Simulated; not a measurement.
# Phonon sideband

A model of a colour centre with displaced harmonic modes; the modes are chosen for illustration and stand for no material. The left panel shows four vibrations and how strongly an electronic transition excites each, the right one the spectrum that follows at 77 K. The transition without any vibration lies at 5.186 eV (dashed).

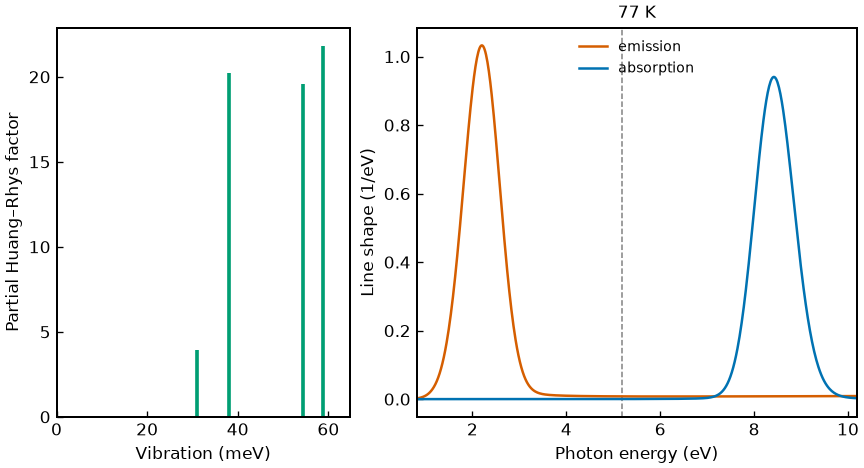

The Huang–Rhys factors add up to 65.52, the mean number of quanta that the transition leaves behind at low temperature. The mode at 58.9 meV carries the largest part of the relaxation energy, which is 3.24 eV in all. At absolute zero the zero-phonon line has a share exp(−65.52) = 3.5 × 10⁻²⁹ of the line shape, before the factor of the photon energy that emission and absorption add, so the spectrum is all sideband. Emission peaks at 2.200 eV and absorption at 8.425 eV, on either side of the zero-phonon line.

Values given without a source come from calculations.

Measured cost: 2.2 s on 1 thread of Arm Neoverse N1, shared host (sum-sidebands (post-processing)).
